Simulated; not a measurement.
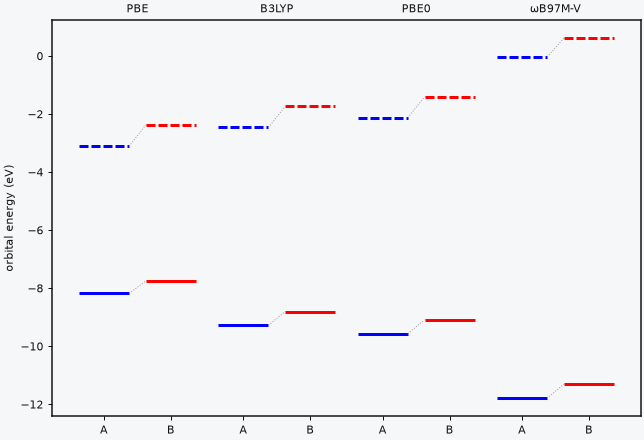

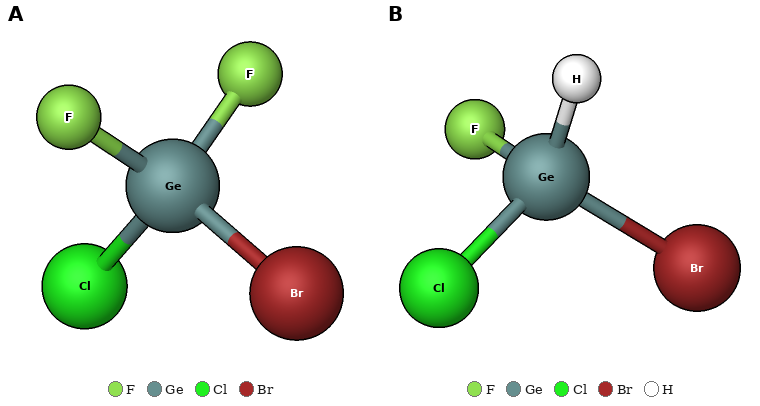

One change: A, GeBrClF₂ (SMILES [F][Ge]([F])([Cl])[Br]), becomes B, GeHBrClF (SMILES [F][Ge@@H]([Cl])[Br]). F on Ge is replaced by H. HOMO (solid) and LUMO (dashed) computed in def2-TZVPP at PBE0-D4/def2-TZVP geometries, both minima by their frequencies, gas phase. Empty levels above zero depend strongly on the basis.

**What does the change do to HOMO and LUMO?**

PBE: the HOMO rises by 0.43 eV, the LUMO rises by 0.74 eV, and the separation goes from 5.07 to 5.38 eV. B3LYP: the HOMO rises by 0.47 eV, the LUMO rises by 0.72 eV, and the separation goes from 6.82 to 7.07 eV. PBE0: the HOMO rises by 0.48 eV, the LUMO rises by 0.72 eV, and the separation goes from 7.44 to 7.68 eV. ωB97M-V: the HOMO rises by 0.49 eV, the LUMO rises by 0.64 eV, and the separation goes from 11.77 to 11.91 eV.

**Do the functionals agree on the effect?**

They agree on the direction for both levels; the HOMO shift lies between 0.43 and 0.49 eV and the LUMO shift between 0.64 and 0.74 eV, while the separations themselves differ by up to 6.7 eV between functionals.
